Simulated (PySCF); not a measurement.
Excited-state calculation, with input and output: C2H6Si2

System: C2H6Si2.
Method: TDDFT PBE0/def2-SVPD, vertical, gas phase, core orbitals frozen in the response (PySCF 2.14.0).

The geometry comes from this level: GFN2-xTB, MD frame at 1000 fs, 200 K. It belongs to a series of runs on one base structure; here: MD frame at 1000 fs, 200 K.

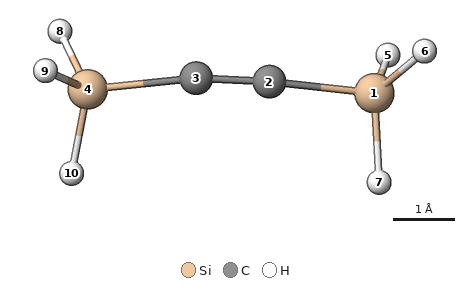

Figure 1. The structure (ball-and-stick view, seen at a tilt; atoms are numbered from 1 in the order of the input).

## Input file
```
{"job": {"kind": "uv", "xc": "PBE0", "basis": "def2-SVPD", "nstates": 5, "ntriplets": 0}, "charge": 0, "multiplicity": 1}
Si     1.872800     0.076600    -0.000300
C      0.121100     0.246600     0.393200
C     -1.088700     0.143700     0.513300
Si    -2.837000    -0.383200     0.655000
H      1.978100    -0.230100    -1.436700
H      2.578300     1.362200     0.263200
H      2.210300    -1.041600     0.920500
H     -3.466300    -0.314000    -0.647700
H     -3.577400     0.546000     1.512500
H     -2.858000    -1.691300     1.303500
```

The first line tells a small driver script what to run in PySCF; the rest is the geometry in Å.

Launch command:
```bash
OMP_NUM_THREADS=1 python <driver script> task.json out
```

## The program's output
```
coarse grid: 9144 points
cycle   1  E = -658.0358946462  dE =  8.163e-02  |g| = 3.126e-01  |ddm| = 4.934e+00
cycle   2  E = -658.0302652527  dE =  5.629e-03  |g| = 3.269e-01  |ddm| = 1.255e+00
cycle   3  E = -658.0635713333  dE = -3.331e-02  |g| = 3.778e-02  |ddm| = 4.830e-01
cycle   4  E = -658.0635751064  dE = -3.773e-06  |g| = 4.120e-02  |ddm| = 1.028e-01
cycle   5  E = -658.0640155781  dE = -4.405e-04  |g| = 5.015e-03  |ddm| = 5.597e-02
cycle   6  E = -658.0640231825  dE = -7.604e-06  |g| = 4.735e-04  |ddm| = 1.550e-02
final grid: 78504 points
cycle   7  E = -658.1483516856  dE = -6.538e-06  |g| = 2.620e-03  |ddm| = 7.923e-02
cycle   8  E = -658.1483510860  dE =  5.995e-07  |g| = 2.974e-03  |ddm| = 1.109e-02
cycle   9  E = -658.1483540028  dE = -2.917e-06  |g| = 3.329e-04  |ddm| = 4.397e-03
cycle  10  E = -658.1483540218  dE = -1.907e-08  |g| = 1.982e-04  |ddm| = 6.638e-04
cycle  11  E = -658.1483540323  dE = -1.043e-08  |g| = 1.600e-05  |ddm| = 2.987e-04
cycle  12  E = -658.1483540324  dE = -7.981e-11  |g| = 2.786e-06  |ddm| = 7.027e-05
```

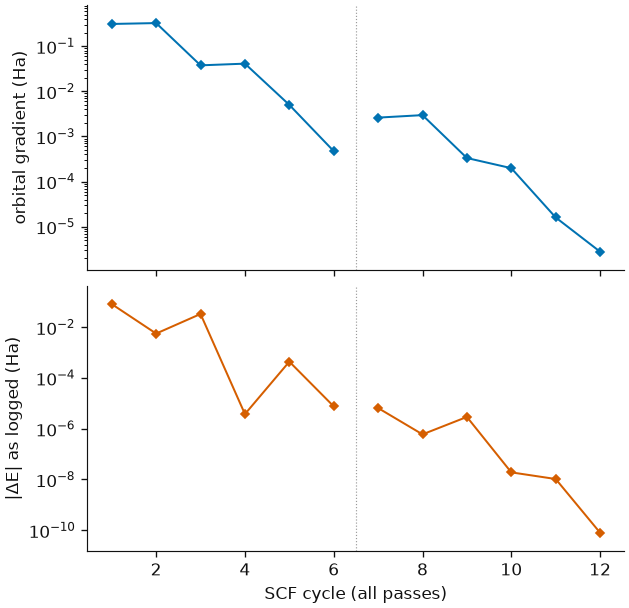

Figure 2. Convergence of the self-consistent field: orbital gradient and size of the energy change against the SCF cycle. The dotted line marks the change from a coarse to the final integration grid. The first 6 cycles use a coarse grid, the final grid takes over at cycle 7, and the field converges after 12 cycles in all.

```
converged SCF energy = -658.1483540324

Static polarisability (au): isotropic 80.120, principal 62.568 63.558 114.233

Singlet excitations
state   eV       nm        f      main configurations
  1   5.4678    226.8   0.00010   H->L 0.77, H-1->L+1 0.13
  2   5.7698    214.9   0.00486   H-1->L 0.47, H->L+1 0.36, H-1->L+1 0.09
  3   5.8317    212.6   0.00054   H-1->L+1 0.71, H->L 0.12, H->L+1 0.11
  4   7.1592    173.2   0.00353   H->L+2 0.95
  5   7.2002    172.2   0.00005   H-1->L+2 0.95
```

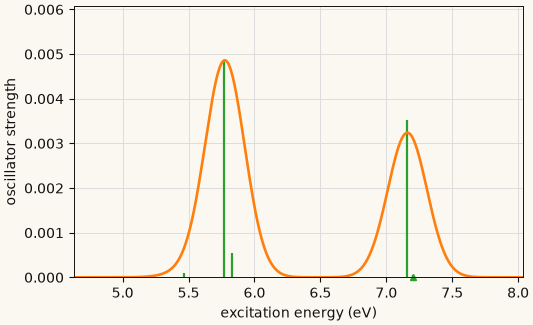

Figure 3. Computed excitations as sticks (degenerate states added up, dark ones marked on the axis), with a Gaussian envelope of 0.35 eV full width at half maximum, scaled to the tallest. Of the 5 states the lowest lies at 5.47 eV (f = 0.000); the strongest line is at 5.77 eV, or 215 nm (f = 0.005).

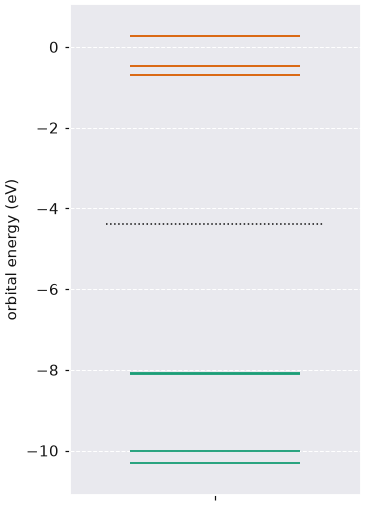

Figure 4. Orbital energies near the frontier; the dotted line parts filled from empty levels, and levels within 0.02 eV of each other stand side by side. Highest filled −8.07 eV, lowest empty −0.70 eV, 7.37 eV apart.

## Key numbers

| quantity | value |
| --- | --- |
| outcome | converged |
| total energy | −658.148354 hartree |
| HOMO | −8.07 eV |
| LUMO | −0.70 eV |
| dipole moment | 0.64 D |
| mean polarisability | 80.12 a.u. |
| lowest excitation | 5.47 eV |
| hardware | 1 CPU thread, shared host |
| wall time | 6.7 s |
| peak memory | 0.58 GiB |

Hardware: one thread of Intel Xeon Platinum 8488C. The machine was shared with other jobs.
